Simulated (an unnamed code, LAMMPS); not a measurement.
# Relaxing amorphous SiO2 (96 atoms), part 2 of 4

Wanted: the relaxed structure of amorphous SiO2 (96 atoms) and its electronic structure.

unnamed code; Kohn-Sham DFT, PBE, PAW (set soft_2), plane waves.

The cell: 32 Si and 64 O. The quench rate of 50 K/ps far exceeds what a furnace or splat quench reaches. The starting topology of bonds comes from the classical model. Sampling is at Γ alone, for a cell whose shortest periodic width is 11 Å.

So far. Step 3 (Single point at the start): Neighbours are counted within 2.02 Å (O-Si).

## 4. Relaxation

With the cell held, the atoms are moved downhill towards a nearby minimum.

input.yaml reads:

```yaml
crystal:
  lattice:
    - [11.4986, 0.0, 0.0]
    - [0.0, 11.4986, 0.0]
    - [0.0, 0.0, 11.4986]
  atoms:
    [... the 96 atom lines of step 3 ...]
kpoints:
  mp_grid: { grid: [1, 1, 1] }
hamiltonian:
  xc: pbe
scf:
  occupations: { method: fermi_dirac, width: 0.025 }
output:
  forces: true
relax:
  f_tol: 0.04
  max_steps: 250
```

The run is started by

```
$ dft run input.yaml --threads 4 --pin off --max-ram 8192MiB --backend cpu --events-out ev --progress --plain --runs-dir out
```

Numbers of over 12 decimals in the logs are rounded to 6 here.

Output:

```text
[...]
Crystal: 96 atoms, lattice volume = 1520.320 Å³
Basis set: ecut = 420 eV, 29711 PW (Γ), exchange–correlation on 160×160×160 points (8 copies of the dense FFT grid, shifted against one another)
Bands: 352, of which v1, the nominal top of the filled ones, is band 256 counted from 1 (255 counted from 0)
Symmetry: 1 space group operations
[...]
k-points: 1
[...]
SCF iter   1: F=—  HF=-56757.023266 eV  |F-HF|=—  |Δ(HF+E_count)|=         —  Δρ=5.83e-3  dr2=1.14e0  ethr=1.77e-3  ⟨swp⟩=6.0  Hψ=1701  notcnv=0  defer=73
[...]
SCF iter   8: F=-56756.696857 eV  HF=-56756.696877 eV  |F-HF|=2.09e-5  |Δ(HF+E_count)|=   5.82e-5  Δρ=3.85e-5  dr2=2.98e-5  ethr=7.81e-9  ⟨swp⟩=3.0  Hψ=1075  notcnv=0
SCF 1 converged in 8 iterations: F = -56756.696857 eV  dr2 = 2.98e-5
[...]
relax step   1: F+E_penalty+E_count = -56756.69685651 eV  Δ(F+E_penalty+E_count) = +0.000e0 eV  max|allowed force component| = 4.451e0 eV/Å  Δτ_max = 0.0000 Å  (8 SCF iters, dr2 threshold 4.00e-5 eV, accepted)
[...]
relax step   2: F+E_penalty+E_count = -56757.87321856 eV  Δ(F+E_penalty+E_count) = -1.176e0 eV  max|allowed force component| = 3.432e0 eV/Å  Δτ_max = 0.1024 Å  (6 SCF iters, dr2 threshold 1.00e-4 eV, accepted)
[...]
relax step   3: F+E_penalty+E_count = -56759.41247490 eV  Δ(F+E_penalty+E_count) = -1.539e0 eV  max|allowed force component| = 1.415e0 eV/Å  Δτ_max = 0.1955 Å  (7 SCF iters, dr2 threshold 1.00e-4 eV, accepted)
relax step   4: F+E_penalty+E_count = -56759.96873489 eV  Δ(F+E_penalty+E_count) = -5.563e-1 eV  max|allowed force component| = 1.455e0 eV/Å  Δτ_max = 0.1952 Å  (6 SCF iters, dr2 threshold 1.00e-4 eV, accepted)
relax step   5: F+E_penalty+E_count = -56760.61973248 eV  Δ(F+E_penalty+E_count) = -6.510e-1 eV  max|allowed force component| = 1.949e0 eV/Å  Δτ_max = 0.1955 Å  (6 SCF iters, dr2 threshold 1.00e-4 eV, accepted)
relax step   6: F+E_penalty+E_count = -56761.32669530 eV  Δ(F+E_penalty+E_count) = -7.070e-1 eV  max|allowed force component| = 1.597e0 eV/Å  Δτ_max = 0.1929 Å  (6 SCF iters, dr2 threshold 1.00e-4 eV, accepted)
relax step   7: F+E_penalty+E_count = -56761.69840675 eV  Δ(F+E_penalty+E_count) = -3.717e-1 eV  max|allowed force component| = 2.197e0 eV/Å  Δτ_max = 0.1950 Å  (6 SCF iters, dr2 threshold 1.00e-4 eV, accepted)
relax step   8: F+E_penalty+E_count = -56762.08927864 eV  Δ(F+E_penalty+E_count) = -3.909e-1 eV  max|allowed force component| = 1.065e0 eV/Å  Δτ_max = 0.2000 Å  (7 SCF iters, dr2 threshold 1.00e-4 eV, accepted)
relax step   9: F+E_penalty+E_count = -56762.23958894 eV  Δ(F+E_penalty+E_count) = -1.503e-1 eV  max|allowed force component| = 3.070e-1 eV/Å  Δτ_max = 0.2000 Å  (7 SCF iters, dr2 threshold 1.00e-4 eV, accepted)
relax step  10: F+E_penalty+E_count = -56762.13888153 eV  Δ(F+E_penalty+E_count) = +1.007e-1 eV  max|allowed force component| = 1.497e0 eV/Å  Δτ_max = 0.1737 Å  (8 SCF iters, dr2 threshold 7.83e-6 eV, rejected (line search))
relax step  11: F+E_penalty+E_count = -56762.29705904 eV  Δ(F+E_penalty+E_count) = -5.747e-2 eV  max|allowed force component| = 2.685e-1 eV/Å  Δτ_max = 0.0850 Å  (9 SCF iters, accepted)
relax step  12: F+E_penalty+E_count = -56762.33974711 eV  Δ(F+E_penalty+E_count) = -4.269e-2 eV  max|allowed force component| = 5.997e-2 eV/Å  Δτ_max = 0.1000 Å  (7 SCF iters, dr2 threshold 5.99e-6 eV, accepted)
relax step  13: F+E_penalty+E_count = -56762.34981404 eV  Δ(F+E_penalty+E_count) = -1.007e-2 eV  max|allowed force component| = 3.907e-2 eV/Å  Δτ_max = 0.0568 Å  (9 SCF iters, accepted)
relax step  14: F+E_penalty+E_count = -56762.34447452 eV  Δ(F+E_penalty+E_count) = +5.340e-3 eV  max|allowed force component| = 9.945e-2 eV/Å  Δτ_max = 0.0777 Å  (8 SCF iters, rejected (line search))
relax step  15: F+E_penalty+E_count = -56762.35164188 eV  Δ(F+E_penalty+E_count) = -1.828e-3 eV  max|allowed force component| = 4.039e-2 eV/Å  Δτ_max = 0.0286 Å  (9 SCF iters, accepted)
relax step  16: F+E_penalty+E_count = -56762.34947700 eV  Δ(F+E_penalty+E_count) = +2.165e-3 eV  max|allowed force component| = 9.807e-2 eV/Å  Δτ_max = 0.0279 Å  (7 SCF iters, rejected (line search))
[...]
relax step  17: F+E_penalty+E_count = -56762.35270361 eV  Δ(F+E_penalty+E_count) = -1.062e-3 eV  max|allowed force component| = 8.990e-3 eV/Å  Δτ_max = 0.0139 Å  (7 SCF iters, accepted)
SCF converged after 7 iterations
Free energy (F): -56762.352704 eV
[...]
Internal energy: -56762.352704 eV  (E = F + TS)
E sigma→0 (E₀):  -56762.352704 eV
Fermi energy:    4.290714 eV
[...]
--- Forces (eV/Å), atoms counted from 1 ---
  atom   1  Si     0.00277068    -0.00056791    -0.00552172
  atom   2  Si    -0.00186534     0.00011494    -0.00231357
  atom   3  Si    -0.00113285     0.00208610    -0.00111886
  atom   4  Si     0.00176351    -0.00060926     0.00394231
  atom   5  Si    -0.00249566    -0.00553730     0.00009474
  atom   6  Si    -0.00104923    -0.00445040    -0.00359129
  atom   7  Si     0.00027202     0.00187319     0.00273639
  atom   8  Si     0.00004661     0.00073810    -0.00048009
  atom   9  Si     0.00024016     0.00065230    -0.00244293
  atom  10  Si    -0.00201322     0.00024535     0.00444337
  atom  11  Si    -0.00104257    -0.00017912     0.00150900
  atom  12  Si    -0.00555305     0.00316918    -0.00201869
  atom  13  Si     0.00052245    -0.00179804    -0.00054756
  atom  14  Si     0.00206508    -0.00038946     0.00761013
[...]
atom  95  O      0.00465163     0.00020724    -0.00474182
  atom  96  O     -0.00487190     0.00072598    -0.00058774
  max |Σ_I F_I| component: 3.38e-5 eV/Å
--- Relaxed structure (17 steps of the walk, 14 accepted, 0 SCFs on fresh bases) ---
  F+E_penalty+E_count = -56762.35270361 eV   max|allowed force component| = 8.990e-3 eV/Å
  atoms:
    - { symbol: Si, position: [0.964114, 0.466852, 0.759958] }
    - { symbol: Si, position: [0.401075, 0.835273, 0.916739] }
    - { symbol: Si, position: [0.441951, 0.365613, 0.020975] }
    - { symbol: Si, position: [0.456276, 0.143190, 0.173819] }
[...]
- { symbol: O, position: [0.814345, 0.115083, 0.155349] }
```

Elapsed: 84 s, on 4 threads of Intel Xeon 6975P-C (Granite Rapids), shared host; peak memory 1.8 GiB; 5.2 min of CPU time.

Relaxation path:

```
step  energy less that of the first step (eV)  largest force component (eV/Å)
   1                                   0.0000                          4.4515
   2                                  -1.1764                          3.4324
   3                                  -2.7156                          1.4148
   4                                  -3.2719                          1.4552
   5                                  -3.9229                          1.9490
   6                                  -4.6298                          1.5966
   7                                  -5.0016                          2.1965
   8                                  -5.3924                          1.0649
   9                                  -5.5427                          0.3070
  10                                  -5.4420                          1.4972
  11                                  -5.6002                          0.2685
  12                                  -5.6429                          0.0600
  13                                  -5.6530                          0.0391
  14                                  -5.6476                          0.0994
  15                                  -5.6548                          0.0404
  16                                  -5.6526                          0.0981
  17                                  -5.6558                          0.0090
```

Relaxation steps 10, 14, 16 were tried and not accepted.

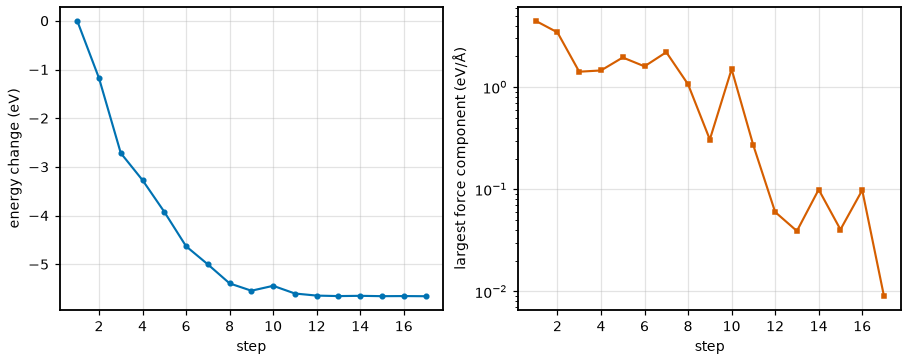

Energy and largest force along the relaxation.

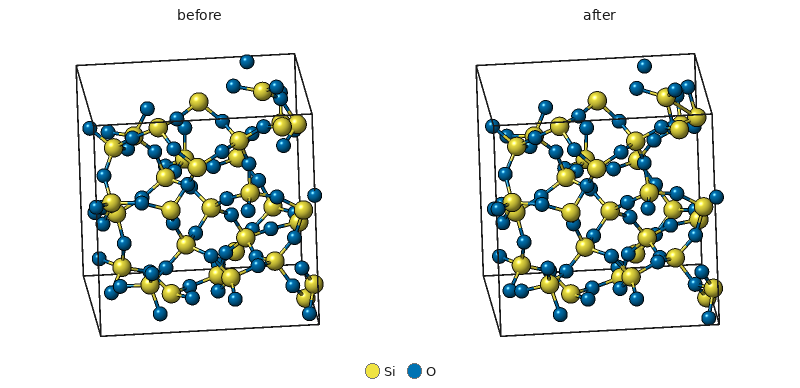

The structure before and after the relaxation, drawn at the same scale. Bonds to atoms that aren't drawn are left out.

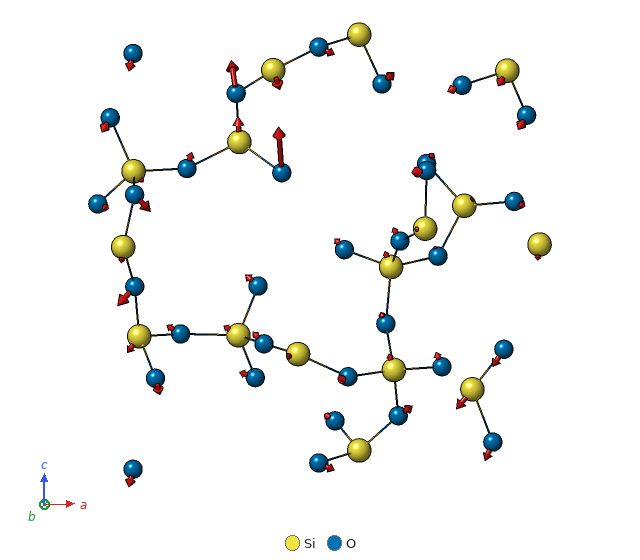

Displacements in the relaxation, exaggerated; the longest in the cell stands for 1.10 Å. Drawn is a slice 4 Å thick, seen along the normal of the ac plane. Bonds to atoms that aren't drawn are left out.

The atoms that moved most (Å):

```
atom      dx      dy      dz  length
 O36  -0.102  -0.497   0.978   1.102
 O91  -0.067   0.403   0.587   0.716
 O57  -0.309  -0.156  -0.318   0.470
 O59   0.432  -0.029   0.085   0.441
 O67   0.324   0.076   0.246   0.414
 O94   0.265   0.069  -0.287   0.397
Si16  -0.023  -0.006   0.379   0.380
Si20  -0.238  -0.023  -0.290   0.376
```

The relaxation changed the energy by -58.9 meV/atom, and atoms moved by 0.25 Å r.m.s., 1.1 Å at most.

## 5. Distances and neighbours after relaxation

Bonds before and after, by the cutoffs listed below:

```
pair  bonds before  bonds after  mean before (Å)  mean after (Å)  spread before (Å)  spread after (Å)
O-Si           126          128            1.616           1.637              0.018             0.035
```

Density 2.1 g/cm³, 15.84 Å³ an atom.

Pair distribution functions g(r), in bins of 0.2 Å:

```
r (Å)  total   O-O   O-Si  Si-Si
 1.50   0.37  0.00   0.84   0.00
 1.70   5.88  0.00  13.24   0.00
 1.90   0.04  0.00   0.08   0.00
 2.10   0.00  0.00   0.00   0.00
 2.30   0.05  0.05   0.00   0.21
 2.50   0.50  1.12   0.00   0.00
 2.70   2.89  6.50   0.00   0.00
 2.90   0.31  0.33   0.00   1.50
 3.10   0.81  0.42   0.15   5.01
 3.30   0.56  0.35   0.60   1.24
 3.50   0.61  0.41   0.96   0.00
 3.70   0.89  0.69   1.31   0.00
 3.90   1.08  0.74   1.71   0.00
 4.10   1.51  0.90   2.39   0.42
 4.30   1.26  0.84   1.71   1.15
 4.50   0.81  0.87   0.71   1.00
 4.70   0.95  1.11   0.64   1.55
 4.90   1.19  1.60   0.70   1.57
 5.10   1.20  1.75   0.61   1.36
 5.30   0.95  1.16   0.66   1.27
 5.50   0.79  0.78   0.67   1.25
```

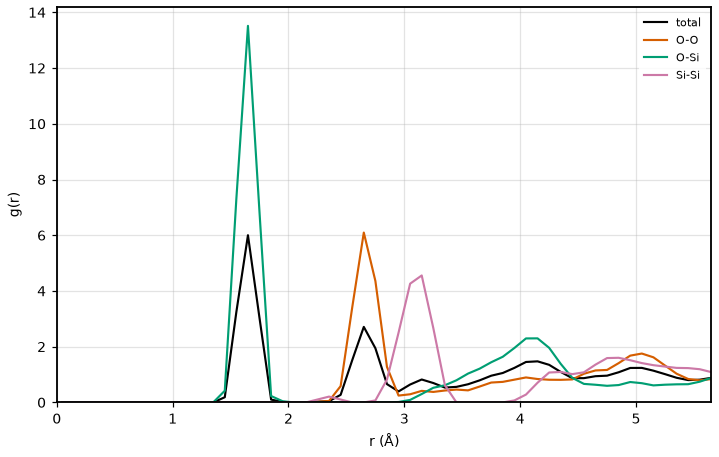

Pair distribution functions, lightly smoothed.

Bonds by pair of elements; cutoffs follow the first minimum of g(r), held within bounds set by covalent radii, and pairs that aren't listed don't count as bonded (cutoffs were set anew for this text, so counts can differ from the run's own analysis):

```
pair A-B  cutoff (Å)  bonds  mean length (Å)  spread (Å)  shortest (Å)  B about A  A about B
    O-Si        2.16    128             1.64       0.035          1.54          2          4
```

How many atoms have how many bonded neighbours:

```
element  mean  1   2  3   4
      O     2  1  62  1   0
     Si     4  0   0  0  32
```

Bond angles, per cent of each kind in bins of 5°:

```
angle (°)  O-Si-O  Si-O-Si
    85–90     1.0      0.0
    90–95     0.0      3.1
   95–100     2.1      0.0
  100–105     7.3      0.0
  105–110    49.5      0.0
  110–115    28.6      1.5
  115–120    10.9      0.0
  120–125     0.5      6.2
  125–130     0.0     10.8
  130–135     0.0      7.7
  135–140     0.0      9.2
  140–145     0.0     15.4
  145–150     0.0     10.8
  150–155     0.0     10.8
  155–160     0.0      7.7
  160–165     0.0      7.7
  165–170     0.0      6.2
  170–175     0.0      3.1
```

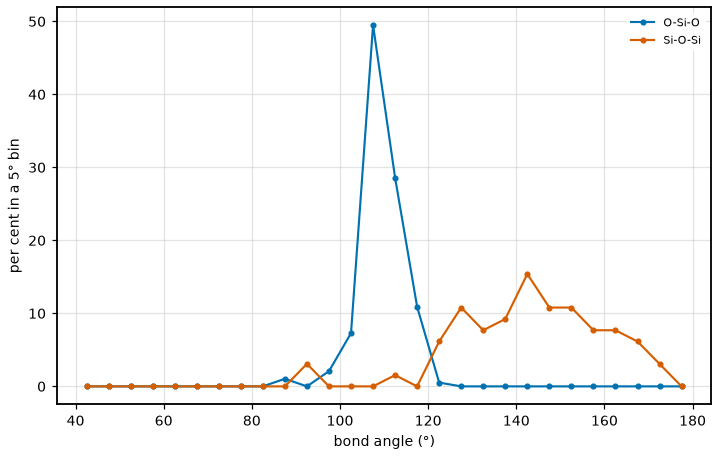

Distributions of the most common bond angles.

Bond angles (no mean is given where the spread exceeds 20°):

```
  angle  count  mean (°)  spread (°)
 O-Si-O    192       109         4.5
Si-O-Si     65       143        16.8
```

Oxygen atoms by the number of network formers (Si, P, Ge, B, Al, As, Ga) bound to them:

```
network formers bound to O  O atoms  per cent
                         0        0         0
                         1        1       1.6
                         2       62      96.9
                         3        1       1.6
```

Network units: each former by its oxygen neighbours and how many of them bridge to another former:

```
former  O neighbours  bridging O  atoms
    Si             4           3      1
    Si             4           4     31
```

Bond length by coordination (bonds to H left out):

```
element  coordination  atoms  mean bond length (Å)
      O             1      1                  1.54
      O             2     62                  1.63
      O             3      1                  1.80
```

Rings of the network by King's shortest-path rule, up to 12 atoms, one path for each pair of neighbours; H, halogens, alkali and alkaline-earth atoms are left out, and the last column divides by all other atoms, bonded or not:

```
ring size (atoms)  rings  per network atom
                4      1              0.01
                6      2             0.021
                8      2             0.021
               10     20             0.208
               12     16             0.167
```

For some of the pairs, g(r) has its first main peak near 2.7 Å (O-O), 1.6 Å (O-Si) and 3.1 Å (Si-Si). By these cutoffs 97 % of O atoms have 2 and all Si atoms have 4 bonded neighbours. The O-Si-O angle averages 109° with a spread of 4°. 97 % of the oxygens bridge two formers (Si) and 2 % are non-bridging; 2 % join three. The commonest Si unit has 4 oxygens, 4 of them shared with other formers (31 of 32 atoms). Rings of 10 atoms are the most common (49 % of those counted); sizes run from 4 to 12, where the search stops.

[end of part 2 of 4]

[Logs are printed without paths, hosts, clocks, repeated set-up lines and the standing remarks that a program may print on its own settings, such as how far it seeks lower states.]

[Hosts, paths, dates, database ids (printed as entryN), source tags and the programs' standing remarks are cut or masked in the printed files.]
